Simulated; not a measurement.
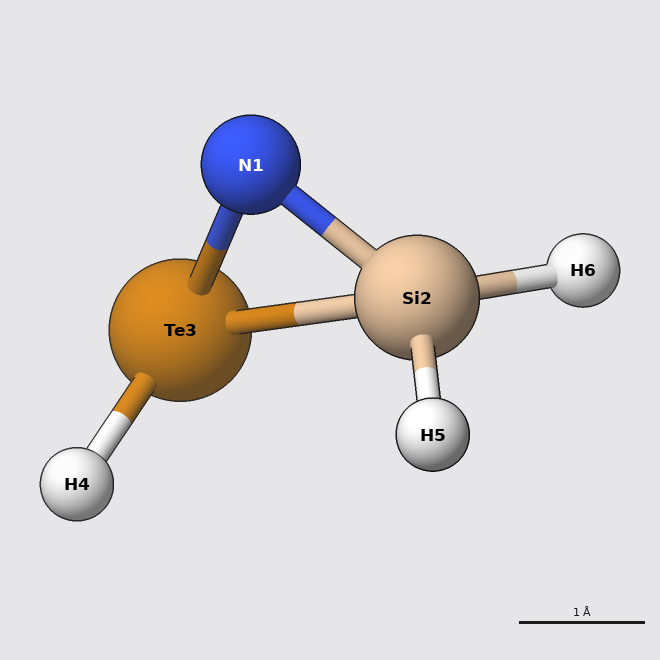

The geometry was computed by an optimisation with PBE-D4/def2-SVP. No frequency run is at hand to confirm it as a minimum.

Which atoms are bonded, and how long are the bonds?

| bond | length (Å) |
| --- | --- |
| N1–Si2 | 1.718 |
| N1–Te3 | 2.122 |
| Si2–Te3 | 2.538 |
| Si2–H5 | 1.512 |
| Si2–H6 | 1.509 |
| Te3–H4 | 1.722 |

Cost: the run behind this (6 atoms in its input) needed 14 s of wall time on 2 threads of Arm Neoverse V2. The host was shared, so the time is rough. The program was a development build.
